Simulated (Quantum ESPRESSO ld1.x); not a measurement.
**Atomic calculation for Md**

- system: a free Md atom in the configuration [Rn] 5f13 7p2 (5f5/2: 6, 5f7/2: 7, 7p1/2: 2).
- method: Dirac Kohn-Sham, PBEsol, spin-unpolarised, spherical densities, point nucleus (Quantum ESPRESSO ld1.x 7.5)

Input:
```
 &input
    zed=101.0,
    iswitch=1,
    rel=2,
    dft='PBESOL',
    config='[Rn] 5f13 7p2',
    rel_dist='energy',
    lsmall=.true.,
    prefix='ld1',
    max_out_wfc=37,
    file_charge='ld1.rho',
 /
```

Output:
```
     Program LD1 v.7.5 starts

 classical turning point too close to mesh           7           1           1
 classical turning point too close to mesh           7           1          -2
     --------------------------- All-electron run ----------------------------

     dirac relativistic calculation

     atomic number is101.00
     dft =PBESOL   lsd =0 sic =0 latt =0  beta=0.20 tr2=1.0E-14
     Exchange-correlation= PBESOL
                           (   1   4  10   8   0   0   0)
     mesh =2153 r(mesh) =  99.57185 a.u. xmin = -8.00 dx = 0.00800
     1 Ry =  13.60569312 eV, c = 137.03599908

     n l j   nl                  e(Ry)          e(Ha)          e(eV)
     Spin orbit split results
     1 0 0.5 1S 1( 2.00)    -10745.4338     -5372.7169   -146199.0744
     2 0 0.5 2S 1( 2.00)     -2081.7468     -1040.8734    -28323.6086
     2 1 0.5 2P 1( 2.00)     -2011.8543     -1005.9271    -27372.6716
     2 1 1.5 2P 1( 4.00)     -1558.5877      -779.2938    -21205.6655
     3 0 0.5 3S 1( 2.00)      -540.4486      -270.2243     -7353.1776
     3 1 0.5 3P 1( 2.00)      -508.9527      -254.4764     -6924.6545
     3 1 1.5 3P 1( 4.00)      -401.9613      -200.9806     -5468.9620
     4 0 0.5 4S 1( 2.00)      -144.7973       -72.3987     -1970.0682
     4 1 0.5 4P 1( 2.00)      -130.2863       -65.1432     -1772.6359
     4 1 1.5 4P 1( 4.00)      -101.1037       -50.5518     -1375.5853
     3 2 1.5 3D 1( 4.00)      -354.5292      -177.2646     -4823.6159
     3 2 2.5 3D 1( 6.00)      -334.1787      -167.0893     -4546.7323
     5 0 0.5 5S 1( 2.00)       -33.4578       -16.7289      -455.2170
     5 1 0.5 5P 1( 2.00)       -27.4579       -13.7290      -373.5841
     5 1 1.5 5P 1( 4.00)       -19.8198        -9.9099      -269.6615
     4 2 1.5 4D 1( 4.00)       -78.8123       -39.4062     -1072.2966
     4 2 2.5 4D 1( 6.00)       -73.6745       -36.8372     -1002.3925
     6 0 0.5 6S 1( 2.00)        -4.7319        -2.3659       -64.3803
     5 2 1.5 5D 1( 4.00)       -11.2017        -5.6008      -152.4068
     5 2 2.5 5D 1( 6.00)       -10.0802        -5.0401      -137.1477
     4 3 2.5 4F 1( 6.00)       -44.2874       -22.1437      -602.5614
     4 3 3.5 4F 1( 8.00)       -42.8516       -21.4258      -583.0253
     6 1 0.5 6P 1( 2.00)        -2.9563        -1.4782       -40.2230
     6 1 1.5 6P 1( 4.00)        -1.8069        -0.9035       -24.5847
     5 3 2.5 5F 1( 6.00)        -0.6650        -0.3325        -9.0473
     5 3 3.5 5F 1( 7.00)        -0.5075        -0.2538        -6.9051
     7 1 0.5 7P 1( 2.00)        -0.1796        -0.0898        -2.4436
     7 1 1.5 7P 1( 0.00)        -0.1211        -0.0606        -1.6478
     Averaged results
     1 0     1S 1( 2.00)    -10745.4338     -5372.7169   -146199.0744
     2 0     2S 1( 2.00)     -2081.7468     -1040.8734    -28323.6086
     2 1     2P 1( 6.00)     -1709.6765      -854.8383    -23261.3342
     3 0     3S 1( 2.00)      -540.4486      -270.2243     -7353.1776
     3 1     3P 1( 6.00)      -437.6251      -218.8126     -5954.1929
     4 0     4S 1( 2.00)      -144.7973       -72.3987     -1970.0682
     4 1     4P 1( 6.00)      -110.8312       -55.4156     -1507.9355
     3 2     3D 1(10.00)      -342.3189      -171.1594     -4657.4857
     5 0     5S 1( 2.00)       -33.4578       -16.7289      -455.2170
     5 1     5P 1( 6.00)       -22.3658       -11.1829      -304.3024
     4 2     4D 1(10.00)       -75.7296       -37.8648     -1030.3541
     6 0     6S 1( 2.00)        -4.7319        -2.3659       -64.3803
     5 2     5D 1(10.00)       -10.5288        -5.2644      -143.2513
     4 3     4F 1(14.00)       -43.4669       -21.7335      -591.3979
     6 1     6P 1( 6.00)        -2.1901        -1.0950       -29.7975
     5 3     5F 1(13.00)        -0.5750        -0.2875        -7.8232
     7 1     7P 1( 2.00)        -0.1406        -0.0703        -1.9131

     final scf error:  8.2E-15 reached in  31 iterations

     Etot =  -71698.938704 Ry,  -35849.469352 Ha, -975513.757257 eV

     Ekin =   93735.574962 Ry,   46867.787481 Ha, 1275337.467645 eV
     Encl = -190663.550720 Ry,  -95331.775360 Ha,-2594109.760840 eV
     Eh   =   26357.620794 Ry,   13178.810397 Ha,  358613.699970 eV
     Exc  =   -1128.583740 Ry,    -564.291870 Ha,  -15355.164032 eV

     normalization and overlap integrals

     s(1S/1S) =  1.000000  <r> =   0.0118  <r2> =    0.0002  r(max) =   0.0067
     s(1S/2S) = -0.000000
     s(1S/3S) = -0.000000
     s(1S/4S) = -0.000000
     s(1S/5S) = -0.000000
     s(1S/6S) = -0.000000
     s(2S/2S) =  1.000000  <r> =   0.0485  <r2> =    0.0029  r(max) =   0.0415
     s(2S/3S) = -0.000000
     s(2S/4S) = -0.000000
     s(2S/5S) =  0.000000
     s(2S/6S) = -0.000000
     s(2P/2P) =  1.000000  <r> =   0.0388  <r2> =    0.0019  r(max) =   0.0296
     s(2P/3P) =  0.000000
     s(2P/4P) =  0.000000
     s(2P/5P) =  0.000000
     s(2P/6P) =  0.000000
     s(2P/7P) =  0.000000
     s(2P/2P) =  1.000000  <r> =   0.0503  <r2> =    0.0031  r(max) =   0.0392
     s(2P/3P) =  0.000000
     s(2P/4P) =  0.000000
     s(2P/5P) =  0.000000
     s(2P/6P) =  0.000000
     s(2P/7P) =  0.000000
     s(3S/3S) =  1.000000  <r> =   0.1271  <r2> =    0.0187  r(max) =   0.1182
     s(3S/4S) =  0.000000
     s(3S/5S) =  0.000000
     s(3S/6S) =  0.000000
     s(3P/3P) =  1.000000  <r> =   0.1188  <r2> =    0.0166  r(max) =   0.1091
     s(3P/4P) =  0.000000
     s(3P/5P) =  0.000000
     s(3P/6P) =  0.000000
     s(3P/7P) =  0.000000
     s(3P/3P) =  1.000000  <r> =   0.1395  <r2> =    0.0227  r(max) =   0.1291
     s(3P/4P) =  0.000000
     s(3P/5P) =  0.000000
     s(3P/6P) =  0.000000
     s(3P/7P) =  0.000000
     s(4S/4S) =  1.000000  <r> =   0.2742  <r2> =    0.0851  r(max) =   0.2631
     s(4S/5S) =  0.000000
     s(4S/6S) =  0.000000
     s(4P/4P) =  1.000000  <r> =   0.2712  <r2> =    0.0839  r(max) =   0.2589
     s(4P/5P) =  0.000000
     s(4P/6P) =  0.000000
     s(4P/7P) =  0.000000
     s(4P/4P) =  1.000000  <r> =   0.3104  <r2> =    0.1095  r(max) =   0.2967
     s(4P/5P) =  0.000000
     s(4P/6P) =  0.000000
     s(4P/7P) =  0.000000
     s(3D/3D) =  1.000000  <r> =   0.1196  <r2> =    0.0168  r(max) =   0.0992
     s(3D/4D) =  0.000000
     s(3D/5D) =  0.000000
     s(3D/3D) =  1.000000  <r> =   0.1255  <r2> =    0.0184  r(max) =   0.1040
     s(3D/4D) =  0.000000
     s(3D/5D) =  0.000000
     s(5S/5S) =  1.000000  <r> =   0.5558  <r2> =    0.3457  r(max) =   0.5320
     s(5S/6S) =  0.000000
     s(5P/5P) =  1.000000  <r> =   0.5723  <r2> =    0.3682  r(max) =   0.5449
     s(5P/6P) =  0.000000
     s(5P/7P) =  0.000000
     s(5P/5P) =  1.000000  <r> =   0.6547  <r2> =    0.4815  r(max) =   0.6193
     s(5P/6P) =  0.000000
     s(5P/7P) =  0.000000
     s(4D/4D) =  1.000000  <r> =   0.3038  <r2> =    0.1063  r(max) =   0.2828
     s(4D/5D) =  0.000000
     s(4D/4D) =  1.000000  <r> =   0.3149  <r2> =    0.1140  r(max) =   0.2920
     s(4D/5D) = -0.000000
     s(6S/6S) =  1.000000  <r> =   1.2300  <r2> =    1.6934  r(max) =   1.1195
     s(5D/5D) =  1.000000  <r> =   0.7143  <r2> =    0.5798  r(max) =   0.6550
     s(5D/5D) =  1.000000  <r> =   0.7424  <r2> =    0.6265  r(max) =   0.6763
     s(4F/4F) =  1.000000  <r> =   0.2971  <r2> =    0.1025  r(max) =   0.2448
     s(4F/5F) =  0.000000
     s(4F/4F) =  1.000000  <r> =   0.3024  <r2> =    0.1061  r(max) =   0.2488
     s(4F/5F) = -0.000000
     s(6P/6P) =  1.000000  <r> =   1.3730  <r2> =    2.1265  r(max) =   1.2127
     s(6P/7P) =  0.000000
     s(6P/6P) =  1.000000  <r> =   1.6647  <r2> =    3.1383  r(max) =   1.4346
     s(6P/7P) = -0.000000
     s(5F/5F) =  1.000000  <r> =   1.0661  <r2> =    1.4122  r(max) =   0.8000
     s(5F/5F) =  1.000000  <r> =   1.1122  <r2> =    1.5566  r(max) =   0.8129
     s(7P/7P) =  1.000000  <r> =   4.8630  <r2> =   27.0540  r(max) =   4.0588
     s(7P/7P) =  1.000000  <r> =   5.8251  <r2> =   38.6341  r(max) =   4.9179

     ------------------------ End of All-electron run ------------------------
```

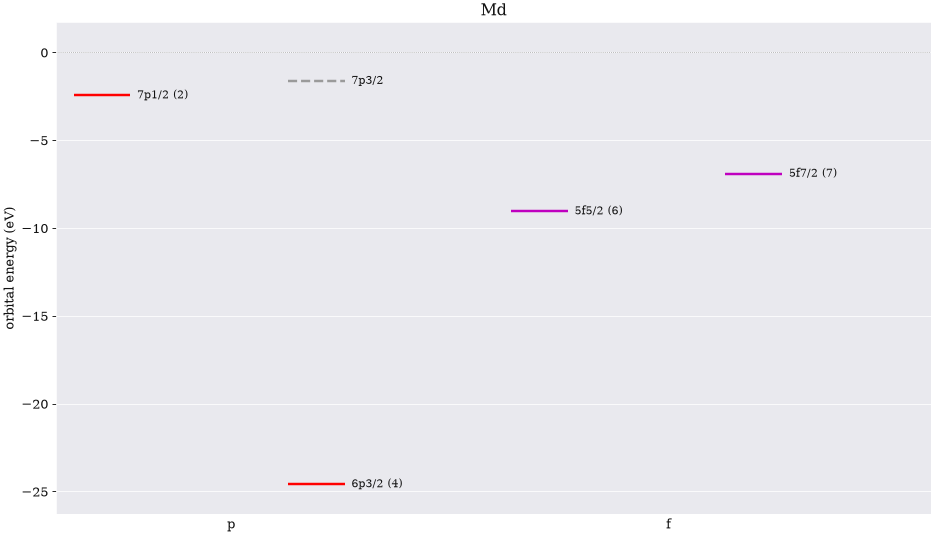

The outer levels are drawn by angular momentum (occupations in brackets, the lower j at the left of each column, empty levels dashed). The highest occupied level is 7p1/2 at −2.44 eV. From the top down the occupied levels run 7p1/2 (−2.44 eV), 5f7/2 (−6.91 eV), 5f5/2 (−9.05 eV), 6p3/2 (−24.6 eV). The lowest empty level drawn is 7p3/2 at −1.65 eV. Spin-orbit splittings: 7p 0.796 eV, 5f 2.14 eV.

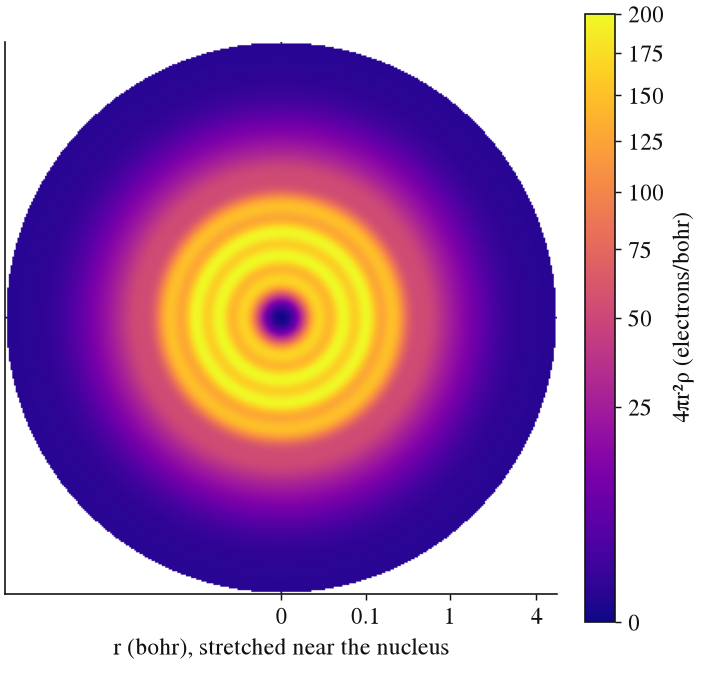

The radial density 4πr²ρ as a disc about the nucleus, with the radius drawn as r to the power 0.3. There are 4 maxima, at r = 0.00725, 0.0365, 0.103 and 0.251 bohr, parted by minima at 0.0157, 0.0644 and 0.181 bohr, inside which lie 2.1, 10.8 and 30.3 electrons. The configuration has 7 principal shells, so not every shell has a maximum of its own.

Results in brief:

- outcome: converged
- total energy: −35849.4694 hartree
- kinetic energy: 46867.7875 hartree
- electron–nucleus energy: −95331.7754 hartree
- Hartree energy: 13178.8104 hartree
- exchange–correlation energy: −564.291870 hartree
- radius at density 0.001 e/bohr³: 5.44 bohr
- SCF iterations: 31
- hardware: 1 CPU thread, shared host

The calculation behind this took 2.3 s of wall time on one thread (processor not recorded).
